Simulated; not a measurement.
# Molecular dynamics of HfClF3 (part 1 of 4)

HfClF3, computed with RKS PBE0-D4/def2-SVP.

It belongs to a series of runs on one base structure; here: dynamics from the last frame of an earlier run.

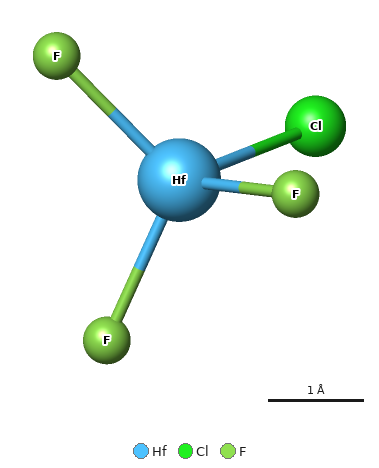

*The input geometry (ball-and-stick view, seen at a tilt). Sticks mark near contacts.*

Input
```yaml
crystal:
  periodic: [false, false, false]
  atoms:
    - { symbol: Hf, position_ang: [0.21408, 0.100247, -0.227379] }
    - { symbol: Cl, position_ang: [0.686727, 1.104445, 1.839217] }
    - { symbol: F, position_ang: [1.734741, -0.616459, -1.027354] }
    - { symbol: F, position_ang: [-0.479842, 1.568185, -1.198712] }
    - { symbol: F, position_ang: [-1.132707, -1.198998, 0.054265] }
basis:
  gaussian: { orbitals: def2-SVP }
hamiltonian:
  xc: pbe0
  dispersion: d4
md:
  timestep: 1.0
  n_steps: 150
  ensemble: nve
  temperature: 1000.0
  initial_velocities: maxwell_boltzmann
  seed: 953855
```

Launched with:
```bash
dft run input.yaml --threads 1 --pin off --max-ram 2048MiB --backend cpu --events-out ev --progress --plain --runs-dir out
```

What the program printed
```
Engine: dft, aarch64-unknown-linux-gnu
Functional definition: PBE0
  parameter a = 0.25
  parameter kappa = 0.804
  parameter beta = 0.06672455060314922
  exchange = (1 - a)*pbe_x(kappa = kappa, mu = beta*pi^2/3) + a*exact_x
  correlation = pbe_c(beta = beta)
927 factors; integrals over basis functions are off by at most 3.7e-4 eV
mean field evaluation 1: about -21960.9168 eV, gradient 5.8e1 eV
mean field evaluation 2: about -21939.4783 eV, gradient 1.3e2 eV
mean field evaluation 4: about -21966.4788 eV, gradient 2.7e0 eV
mean field evaluation 8: about -21966.5359 eV, gradient 5.2e-2 eV
mean field evaluation 16: about -21966.5360 eV, gradient 7.8e-5 eV
mean field -21966.53595416 eV, -807.2553068626 hartree, gradient 7.8e-5 eV, S^2 0.000000; 0 other end points of the search recorded, 0 dependent functions left out
the calculation of the forces begins
reference -21966.53600795 eV, -807.2553088394 hartree; 28, 28 occupied and 64, 64 virtual orbitals, 927 factors
md step     0: t =     0.00 fs  T =  1000.0 K  F+E_penalty+E_count = -21966.62032618 eV  E_kin = 0.387780 eV  conserved = -21966.23254618 eV  (26 SCF iters)
these checks for a lower state are left out or cut short: starts, cluster_reference, orbital_swaps, neighbouring_geometries, increment
927 factors; integrals over basis functions are off by at most 3.7e-4 eV
mean field -21966.54982491 eV, -807.2558166032 hartree, gradient 1.3e-5 eV, S^2 0.000000; 0 other end points of the search recorded, 0 dependent functions left out
the calculation of the forces begins
reference -21966.54987875 eV, -807.2558185816 hartree; 28, 28 occupied and 64, 64 virtual orbitals, 927 factors
md step     1: t =     1.00 fs  T =  1035.2 K  F+E_penalty+E_count = -21966.63401801 eV  E_kin = 0.401431 eV  conserved = -21966.23258704 eV  (31 SCF iters)
[... from here on the SCF iterations and repeated set-up lines of each step are left out, up to the last step ...]
md step     2: t =     2.00 fs  T =  1051.9 K  F+E_penalty+E_count = -21966.64050828 eV  E_kin = 0.407919 eV  conserved = -21966.23258887 eV  (31 SCF iters)
md step     3: t =     3.00 fs  T =  1049.7 K  F+E_penalty+E_count = -21966.63960051 eV  E_kin = 0.407043 eV  conserved = -21966.23255769 eV  (31 SCF iters)
md step     4: t =     4.00 fs  T =  1029.3 K  F+E_penalty+E_count = -21966.63162435 eV  E_kin = 0.399123 eV  conserved = -21966.23250133 eV  (31 SCF iters)
md step     5: t =     5.00 fs  T =   992.6 K  F+E_penalty+E_count = -21966.61732159 eV  E_kin = 0.384894 eV  conserved = -21966.23242780 eV  (31 SCF iters)
md step     6: t =     6.00 fs  T =   942.2 K  F+E_penalty+E_count = -21966.59772454 eV  E_kin = 0.365380 eV  conserved = -21966.23234471 eV  (31 SCF iters)
md step     7: t =     7.00 fs  T =   881.4 K  F+E_penalty+E_count = -21966.57403949 eV  E_kin = 0.341781 eV  conserved = -21966.23225847 eV  (31 SCF iters)
md step     8: t =     8.00 fs  T =   813.3 K  F+E_penalty+E_count = -21966.54754664 eV  E_kin = 0.315373 eV  conserved = -21966.23217391 eV  (31 SCF iters)
md step     9: t =     9.00 fs  T =   741.2 K  F+E_penalty+E_count = -21966.51952189 eV  E_kin = 0.287428 eV  conserved = -21966.23209425 eV  (31 SCF iters)
md step    10: t =    10.00 fs  T =   668.3 K  F+E_penalty+E_count = -21966.49118084 eV  E_kin = 0.259159 eV  conserved = -21966.23202218 eV  (32 SCF iters)
md step    11: t =    11.00 fs  T =   597.5 K  F+E_penalty+E_count = -21966.46363808 eV  E_kin = 0.231679 eV  conserved = -21966.23195881 eV  (32 SCF iters)
md step    12: t =    12.00 fs  T =   531.2 K  F+E_penalty+E_count = -21966.43788216 eV  E_kin = 0.205977 eV  conserved = -21966.23190494 eV  (32 SCF iters)
md step    13: t =    13.00 fs  T =   471.7 K  F+E_penalty+E_count = -21966.41475969 eV  E_kin = 0.182899 eV  conserved = -21966.23186089 eV  (32 SCF iters)
md step    14: t =    14.00 fs  T =   420.7 K  F+E_penalty+E_count = -21966.39496787 eV  E_kin = 0.163141 eV  conserved = -21966.23182661 eV  (32 SCF iters)
md step    15: t =    15.00 fs  T =   379.7 K  F+E_penalty+E_count = -21966.37905272 eV  E_kin = 0.147251 eV  conserved = -21966.23180186 eV  (32 SCF iters)
md step    16: t =    16.00 fs  T =   349.7 K  F+E_penalty+E_count = -21966.36741044 eV  E_kin = 0.135624 eV  conserved = -21966.23178635 eV  (29 SCF iters)
md step    17: t =    17.00 fs  T =   331.4 K  F+E_penalty+E_count = -21966.36028976 eV  E_kin = 0.128510 eV  conserved = -21966.23177966 eV  (32 SCF iters)
md step    18: t =    18.00 fs  T =   325.0 K  F+E_penalty+E_count = -21966.35779527 eV  E_kin = 0.126013 eV  conserved = -21966.23178210 eV  (32 SCF iters)
md step    19: t =    19.00 fs  T =   330.3 K  F+E_penalty+E_count = -21966.35988766 eV  E_kin = 0.128094 eV  conserved = -21966.23179342 eV  (32 SCF iters)
md step    20: t =    20.00 fs  T =   347.0 K  F+E_penalty+E_count = -21966.36638499 eV  E_kin = 0.134571 eV  conserved = -21966.23181372 eV  (32 SCF iters)
md step    21: t =    21.00 fs  T =   374.2 K  F+E_penalty+E_count = -21966.37696189 eV  E_kin = 0.145119 eV  conserved = -21966.23184315 eV  (32 SCF iters)
md step    22: t =    22.00 fs  T =   410.7 K  F+E_penalty+E_count = -21966.39114842 eV  E_kin = 0.159267 eV  conserved = -21966.23188187 eV  (32 SCF iters)
md step    23: t =    23.00 fs  T =   454.9 K  F+E_penalty+E_count = -21966.40832954 eV  E_kin = 0.176400 eV  conserved = -21966.23192994 eV  (32 SCF iters)
md step    24: t =    24.00 fs  T =   504.8 K  F+E_penalty+E_count = -21966.42774666 eV  E_kin = 0.195759 eV  conserved = -21966.23198721 eV  (32 SCF iters)
md step    25: t =    25.00 fs  T =   558.2 K  F+E_penalty+E_count = -21966.44850293 eV  E_kin = 0.216450 eV  conserved = -21966.23205305 eV  (32 SCF iters)
md step    26: t =    26.00 fs  T =   612.3 K  F+E_penalty+E_count = -21966.46957526 eV  E_kin = 0.237449 eV  conserved = -21966.23212653 eV  (32 SCF iters)
md step    27: t =    27.00 fs  T =   664.4 K  F+E_penalty+E_count = -21966.48983451 eV  E_kin = 0.257629 eV  conserved = -21966.23220569 eV  (32 SCF iters)
md step    28: t =    28.00 fs  T =   711.2 K  F+E_penalty+E_count = -21966.50807896 eV  E_kin = 0.275791 eV  conserved = -21966.23228753 eV  (32 SCF iters)
md step    29: t =    29.00 fs  T =   749.7 K  F+E_penalty+E_count = -21966.52308418 eV  E_kin = 0.290716 eV  conserved = -21966.23236812 eV  (32 SCF iters)
md step    30: t =    30.00 fs  T =   776.8 K  F+E_penalty+E_count = -21966.53366885 eV  E_kin = 0.301227 eV  conserved = -21966.23244189 eV  (32 SCF iters)
md step    31: t =    31.00 fs  T =   789.8 K  F+E_penalty+E_count = -21966.53877900 eV  E_kin = 0.306276 eV  conserved = -21966.23250268 eV  (32 SCF iters)
md step    32: t =    32.00 fs  T =   786.6 K  F+E_penalty+E_count = -21966.53758719 eV  E_kin = 0.305044 eV  conserved = -21966.23254285 eV  (32 SCF iters)
md step    33: t =    33.00 fs  T =   766.0 K  F+E_penalty+E_count = -21966.52960765 eV  E_kin = 0.297053 eV  conserved = -21966.23255459 eV  (32 SCF iters)
md step    34: t =    34.00 fs  T =   727.9 K  F+E_penalty+E_count = -21966.51481137 eV  E_kin = 0.282280 eV  conserved = -21966.23253150 eV  (32 SCF iters)
md step    35: t =    35.00 fs  T =   673.7 K  F+E_penalty+E_count = -21966.49371879 eV  E_kin = 0.261249 eV  conserved = -21966.23246988 eV  (29 SCF iters)
md step    36: t =    36.00 fs  T =   606.2 K  F+E_penalty+E_count = -21966.46744992 eV  E_kin = 0.235080 eV  conserved = -21966.23236978 eV  (32 SCF iters)
md step    37: t =    37.00 fs  T =   529.9 K  F+E_penalty+E_count = -21966.43771517 eV  E_kin = 0.205479 eV  conserved = -21966.23223627 eV  (32 SCF iters)
md step    38: t =    38.00 fs  T =   450.4 K  F+E_penalty+E_count = -21966.40672791 eV  E_kin = 0.174648 eV  conserved = -21966.23208003 eV  (32 SCF iters)
md step    39: t =    39.00 fs  T =   374.2 K  F+E_penalty+E_count = -21966.37702688 eV  E_kin = 0.145109 eV  conserved = -21966.23191801 eV  (32 SCF iters)
md step    40: t =    40.00 fs  T =   308.0 K  F+E_penalty+E_count = -21966.35121298 eV  E_kin = 0.119443 eV  conserved = -21966.23177041 eV  (32 SCF iters)
md step    41: t =    41.00 fs  T =   257.8 K  F+E_penalty+E_count = -21966.33163684 eV  E_kin = 0.099979 eV  conserved = -21966.23165757 eV  (32 SCF iters)
md step    42: t =    42.00 fs  T =   228.2 K  F+E_penalty+E_count = -21966.32008674 eV  E_kin = 0.088491 eV  conserved = -21966.23159616 eV  (32 SCF iters)
md step    43: t =    43.00 fs  T =   221.6 K  F+E_penalty+E_count = -21966.31753501 eV  E_kin = 0.085940 eV  conserved = -21966.23159531 eV  (32 SCF iters)
md step    44: t =    44.00 fs  T =   238.1 K  F+E_penalty+E_count = -21966.32399637 eV  E_kin = 0.092341 eV  conserved = -21966.23165511 eV  (32 SCF iters)
md step    45: t =    45.00 fs  T =   275.3 K  F+E_penalty+E_count = -21966.33852741 eV  E_kin = 0.106761 eV  conserved = -21966.23176623 eV  (32 SCF iters)
md step    46: t =    46.00 fs  T =   328.7 K  F+E_penalty+E_count = -21966.35936850 eV  E_kin = 0.127456 eV  conserved = -21966.23191209 eV  (32 SCF iters)
md step    47: t =    47.00 fs  T =   392.3 K  F+E_penalty+E_count = -21966.38419655 eV  E_kin = 0.152124 eV  conserved = -21966.23207227 eV  (32 SCF iters)
md step    48: t =    48.00 fs  T =   459.6 K  F+E_penalty+E_count = -21966.41043714 eV  E_kin = 0.178210 eV  conserved = -21966.23222684 eV  (32 SCF iters)
md step    49: t =    49.00 fs  T =   524.1 K  F+E_penalty+E_count = -21966.43557570 eV  E_kin = 0.203217 eV  conserved = -21966.23235894 eV  (32 SCF iters)
md step    50: t =    50.00 fs  T =   580.1 K  F+E_penalty+E_count = -21966.45742024 eV  E_kin = 0.224963 eV  conserved = -21966.23245746 eV  (32 SCF iters)
md step    51: t =    51.00 fs  T =   623.5 K  F+E_penalty+E_count = -21966.47428055 eV  E_kin = 0.241763 eV  conserved = -21966.23251748 eV  (32 SCF iters)
md step    52: t =    52.00 fs  T =   651.2 K  F+E_penalty+E_count = -21966.48505514 eV  E_kin = 0.252516 eV  conserved = -21966.23253924 eV  (31 SCF iters)
md step    53: t =    53.00 fs  T =   662.0 K  F+E_penalty+E_count = -21966.48923840 eV  E_kin = 0.256712 eV  conserved = -21966.23252647 eV  (31 SCF iters)
md step    54: t =    54.00 fs  T =   656.0 K  F+E_penalty+E_count = -21966.48686967 eV  E_kin = 0.254384 eV  conserved = -21966.23248551 eV  (28 SCF iters)
md step    55: t =    55.00 fs  T =   634.4 K  F+E_penalty+E_count = -21966.47844151 eV  E_kin = 0.246018 eV  conserved = -21966.23242397 eV  (31 SCF iters)
md step    56: t =    56.00 fs  T =   599.4 K  F+E_penalty+E_count = -21966.46478685 eV  E_kin = 0.232437 eV  conserved = -21966.23234956 eV  (31 SCF iters)
md step    57: t =    57.00 fs  T =   553.6 K  F+E_penalty+E_count = -21966.44696306 eV  E_kin = 0.214694 eV  conserved = -21966.23226900 eV  (32 SCF iters)
md step    58: t =    58.00 fs  T =   500.2 K  F+E_penalty+E_count = -21966.42614831 eV  E_kin = 0.193961 eV  conserved = -21966.23218748 eV  (32 SCF iters)
md step    59: t =    59.00 fs  T =   442.1 K  F+E_penalty+E_count = -21966.40355804 eV  E_kin = 0.171449 eV  conserved = -21966.23210895 eV  (32 SCF iters)
md step    60: t =    60.00 fs  T =   382.5 K  F+E_penalty+E_count = -21966.38038043 eV  E_kin = 0.148344 eV  conserved = -21966.23203626 eV  (32 SCF iters)
md step    61: t =    61.00 fs  T =   324.3 K  F+E_penalty+E_count = -21966.35772826 eV  E_kin = 0.125757 eV  conserved = -21966.23197143 eV  (32 SCF iters)
md step    62: t =    62.00 fs  T =   270.0 K  F+E_penalty+E_count = -21966.33660488 eV  E_kin = 0.104689 eV  conserved = -21966.23191545 eV  (32 SCF iters)
md step    63: t =    63.00 fs  T =   221.8 K  F+E_penalty+E_count = -21966.31788328 eV  E_kin = 0.086014 eV  conserved = -21966.23186897 eV  (32 SCF iters)
md step    64: t =    64.00 fs  T =   181.7 K  F+E_penalty+E_count = -21966.30229400 eV  E_kin = 0.070462 eV  conserved = -21966.23183210 eV  (32 SCF iters)
md step    65: t =    65.00 fs  T =   151.2 K  F+E_penalty+E_count = -21966.29042040 eV  E_kin = 0.058616 eV  conserved = -21966.23180472 eV  (32 SCF iters)
md step    66: t =    66.00 fs  T =   131.3 K  F+E_penalty+E_count = -21966.28269777 eV  E_kin = 0.050911 eV  conserved = -21966.23178664 eV  (32 SCF iters)
md step    67: t =    67.00 fs  T =   122.8 K  F+E_penalty+E_count = -21966.27941461 eV  E_kin = 0.047637 eV  conserved = -21966.23177766 eV  (32 SCF iters)
md step    68: t =    68.00 fs  T =   126.2 K  F+E_penalty+E_count = -21966.28071448 eV  E_kin = 0.048937 eV  conserved = -21966.23177763 eV  (32 SCF iters)
md step    69: t =    69.00 fs  T =   141.3 K  F+E_penalty+E_count = -21966.28659751 eV  E_kin = 0.054811 eV  conserved = -21966.23178651 eV  (32 SCF iters)
md step    70: t =    70.00 fs  T =   167.9 K  F+E_penalty+E_count = -21966.29692118 eV  E_kin = 0.065117 eV  conserved = -21966.23180432 eV  (32 SCF iters)
md step    71: t =    71.00 fs  T =   205.2 K  F+E_penalty+E_count = -21966.31140022 eV  E_kin = 0.079569 eV  conserved = -21966.23183119 eV  (32 SCF iters)
md step    72: t =    72.00 fs  T =   252.0 K  F+E_penalty+E_count = -21966.32960585 eV  E_kin = 0.097739 eV  conserved = -21966.23186726 eV  (29 SCF iters)
md step    73: t =    73.00 fs  T =   307.0 K  F+E_penalty+E_count = -21966.35096523 eV  E_kin = 0.119053 eV  conserved = -21966.23191265 eV  (32 SCF iters)
md step    74: t =    74.00 fs  T =   368.2 K  F+E_penalty+E_count = -21966.37476199 eV  E_kin = 0.142795 eV  conserved = -21966.23196733 eV  (32 SCF iters)
md step    75: t =    75.00 fs  T =   433.5 K  F+E_penalty+E_count = -21966.40013967 eV  E_kin = 0.168109 eV  conserved = -21966.23203086 eV  (32 SCF iters)
md step    76: t =    76.00 fs  T =   500.3 K  F+E_penalty+E_count = -21966.42611091 eV  E_kin = 0.194008 eV  conserved = -21966.23210251 eV  (32 SCF iters)
md step    77: t =    77.00 fs  T =   565.8 K  F+E_penalty+E_count = -21966.45157418 eV  E_kin = 0.219394 eV  conserved = -21966.23218064 eV  (32 SCF iters)
md step    78: t =    78.00 fs  T =   626.8 K  F+E_penalty+E_count = -21966.47534245 eV  E_kin = 0.243080 eV  conserved = -21966.23226290 eV  (32 SCF iters)
md step    79: t =    79.00 fs  T =   680.4 K  F+E_penalty+E_count = -21966.49618501 eV  E_kin = 0.263840 eV  conserved = -21966.23234551 eV  (32 SCF iters)
md step    80: t =    80.00 fs  T =   723.3 K  F+E_penalty+E_count = -21966.51288680 eV  E_kin = 0.280463 eV  conserved = -21966.23242388 eV  (32 SCF iters)
md step    81: t =    81.00 fs  T =   752.6 K  F+E_penalty+E_count = -21966.52432452 eV  E_kin = 0.291833 eV  conserved = -21966.23249173 eV  (32 SCF iters)
md step    82: t =    82.00 fs  T =   766.0 K  F+E_penalty+E_count = -21966.52956438 eV  E_kin = 0.297023 eV  conserved = -21966.23254168 eV  (31 SCF iters)
md step    83: t =    83.00 fs  T =   761.8 K  F+E_penalty+E_count = -21966.52797616 eV  E_kin = 0.295411 eV  conserved = -21966.23256560 eV  (31 SCF iters)
md step    84: t =    84.00 fs  T =   739.6 K  F+E_penalty+E_count = -21966.51935339 eV  E_kin = 0.286797 eV  conserved = -21966.23255599 eV  (31 SCF iters)
md step    85: t =    85.00 fs  T =   700.2 K  F+E_penalty+E_count = -21966.50402157 eV  E_kin = 0.271514 eV  conserved = -21966.23250791 eV  (30 SCF iters)
md step    86: t =    86.00 fs  T =   646.0 K  F+E_penalty+E_count = -21966.48291138 eV  E_kin = 0.250492 eV  conserved = -21966.23241919 eV  (31 SCF iters)
md step    87: t =    87.00 fs  T =   581.0 K  F+E_penalty+E_count = -21966.45757944 eV  E_kin = 0.225287 eV  conserved = -21966.23229251 eV  (31 SCF iters)
md step    88: t =    88.00 fs  T =   510.6 K  F+E_penalty+E_count = -21966.43015315 eV  E_kin = 0.198016 eV  conserved = -21966.23213730 eV  (31 SCF iters)
md step    89: t =    89.00 fs  T =   441.5 K  F+E_penalty+E_count = -21966.40318008 eV  E_kin = 0.171211 eV  conserved = -21966.23196887 eV  (32 SCF iters)
md step    90: t =    90.00 fs  T =   380.6 K  F+E_penalty+E_count = -21966.37938413 eV  E_kin = 0.147577 eV  conserved = -21966.23180724 eV  (32 SCF iters)
md step    91: t =    91.00 fs  T =   334.4 K  F+E_penalty+E_count = -21966.36135136 eV  E_kin = 0.129677 eV  conserved = -21966.23167444 eV  (28 SCF iters)
md step    92: t =    92.00 fs  T =   308.4 K  F+E_penalty+E_count = -21966.35119207 eV  E_kin = 0.119602 eV  conserved = -21966.23159005 eV  (32 SCF iters)
md step    93: t =    93.00 fs  T =   306.0 K  F+E_penalty+E_count = -21966.35024182 eV  E_kin = 0.118675 eV  conserved = -21966.23156718 eV  (32 SCF iters)
md step    94: t =    94.00 fs  T =   328.2 K  F+E_penalty+E_count = -21966.35886172 eV  E_kin = 0.127252 eV  conserved = -21966.23160959 eV  (32 SCF iters)
md step    95: t =    95.00 fs  T =   373.1 K  F+E_penalty+E_count = -21966.37638196 eV  E_kin = 0.144671 eV  conserved = -21966.23171074 eV  (31 SCF iters)
md step    96: t =    96.00 fs  T =   436.7 K  F+E_penalty+E_count = -21966.40120152 eV  E_kin = 0.169346 eV  conserved = -21966.23185533 eV  (31 SCF iters)
md step    97: t =    97.00 fs  T =   513.2 K  F+E_penalty+E_count = -21966.43102202 eV  E_kin = 0.198999 eV  conserved = -21966.23202260 eV  (31 SCF iters)
md step    98: t =    98.00 fs  T =   595.6 K  F+E_penalty+E_count = -21966.46316570 eV  E_kin = 0.230975 eV  conserved = -21966.23219059 eV  (31 SCF iters)
md step    99: t =    99.00 fs  T =   677.1 K  F+E_penalty+E_count = -21966.49491473 eV  E_kin = 0.262575 eV  conserved = -21966.23233995 eV  (31 SCF iters)
md step   100: t =   100.00 fs  T =   751.3 K  F+E_penalty+E_count = -21966.52381305 eV  E_kin = 0.291356 eV  conserved = -21966.23245669 eV  (31 SCF iters)
md step   101: t =   101.00 fs  T =   813.2 K  F+E_penalty+E_count = -21966.54788894 eV  E_kin = 0.315355 eV  conserved = -21966.23253346 eV  (31 SCF iters)
md step   102: t =   102.00 fs  T =   859.3 K  F+E_penalty+E_count = -21966.56577863 eV  E_kin = 0.333209 eV  conserved = -21966.23256913 eV  (31 SCF iters)
md step   103: t =   103.00 fs  T =   887.6 K  F+E_penalty+E_count = -21966.57675541 eV  E_kin = 0.344188 eV  conserved = -21966.23256704 eV  (31 SCF iters)
md step   104: t =   104.00 fs  T =   897.8 K  F+E_penalty+E_count = -21966.58068839 eV  E_kin = 0.348155 eV  conserved = -21966.23253314 eV  (31 SCF iters)
md step   105: t =   105.00 fs  T =   890.9 K  F+E_penalty+E_count = -21966.57795566 eV  E_kin = 0.345480 eV  conserved = -21966.23247518 eV  (31 SCF iters)
md step   106: t =   106.00 fs  T =   868.9 K  F+E_penalty+E_count = -21966.56932968 eV  E_kin = 0.336928 eV  conserved = -21966.23240133 eV  (31 SCF iters)
md step   107: t =   107.00 fs  T =   834.3 K  F+E_penalty+E_count = -21966.55585380 eV  E_kin = 0.323535 eV  conserved = -21966.23231922 eV  (31 SCF iters)
md step   108: t =   108.00 fs  T =   790.4 K  F+E_penalty+E_count = -21966.53872653 eV  E_kin = 0.306492 eV  conserved = -21966.23223487 eV  (31 SCF iters)
md step   109: t =   109.00 fs  T =   740.2 K  F+E_penalty+E_count = -21966.51920640 eV  E_kin = 0.287054 eV  conserved = -21966.23215259 eV  (29 SCF iters)
md step   110: t =   110.00 fs  T =   687.2 K  F+E_penalty+E_count = -21966.49853992 eV  E_kin = 0.266464 eV  conserved = -21966.23207566 eV  (32 SCF iters)
md step   111: t =   111.00 fs  T =   634.1 K  F+E_penalty+E_count = -21966.47790698 eV  E_kin = 0.245901 eV  conserved = -21966.23200634 eV  (32 SCF iters)
md step   112: t =   112.00 fs  T =   583.9 K  F+E_penalty+E_count = -21966.45838173 eV  E_kin = 0.226436 eV  conserved = -21966.23194615 eV  (32 SCF iters)
md step   113: t =   113.00 fs  T =   539.0 K  F+E_penalty+E_count = -21966.44090645 eV  E_kin = 0.209011 eV  conserved = -21966.23189564 eV  (32 SCF iters)
md step   114: t =   114.00 fs  T =   501.4 K  F+E_penalty+E_count = -21966.42627737 eV  E_kin = 0.194422 eV  conserved = -21966.23185514 eV  (32 SCF iters)
md step   115: t =   115.00 fs  T =   472.7 K  F+E_penalty+E_count = -21966.41513772 eV  E_kin = 0.183313 eV  conserved = -21966.23182454 eV  (32 SCF iters)
md step   116: t =   116.00 fs  T =   454.3 K  F+E_penalty+E_count = -21966.40797615 eV  E_kin = 0.176172 eV  conserved = -21966.23180369 eV  (32 SCF iters)
md step   117: t =   117.00 fs  T =   447.0 K  F+E_penalty+E_count = -21966.40512718 eV  E_kin = 0.173335 eV  conserved = -21966.23179240 eV  (32 SCF iters)
md step   118: t =   118.00 fs  T =   451.2 K  F+E_penalty+E_count = -21966.40677264 eV  E_kin = 0.174982 eV  conserved = -21966.23179053 eV  (32 SCF iters)
md step   119: t =   119.00 fs  T =   467.1 K  F+E_penalty+E_count = -21966.41294305 eV  E_kin = 0.181145 eV  conserved = -21966.23179802 eV  (32 SCF iters)
md step   120: t =   120.00 fs  T =   494.4 K  F+E_penalty+E_count = -21966.42351826 eV  E_kin = 0.191703 eV  conserved = -21966.23181491 eV  (32 SCF iters)
md step   121: t =   121.00 fs  T =   532.2 K  F+E_penalty+E_count = -21966.43822735 eV  E_kin = 0.206386 eV  conserved = -21966.23184116 eV  (33 SCF iters)
md step   122: t =   122.00 fs  T =   579.6 K  F+E_penalty+E_count = -21966.45664865 eV  E_kin = 0.224771 eV  conserved = -21966.23187739 eV  (32 SCF iters)
md step   123: t =   123.00 fs  T =   635.1 K  F+E_penalty+E_count = -21966.47820756 eV  E_kin = 0.246284 eV  conserved = -21966.23192319 eV  (32 SCF iters)
```

Cost: a run of the PBE0-D4/def2-SVP dynamics calculation behind this (5 atoms in its input) took 12 min (wall time) on one thread of Arm Neoverse V1, with a peak memory of 0.19 GiB. The host was shared, and the program was a development build.
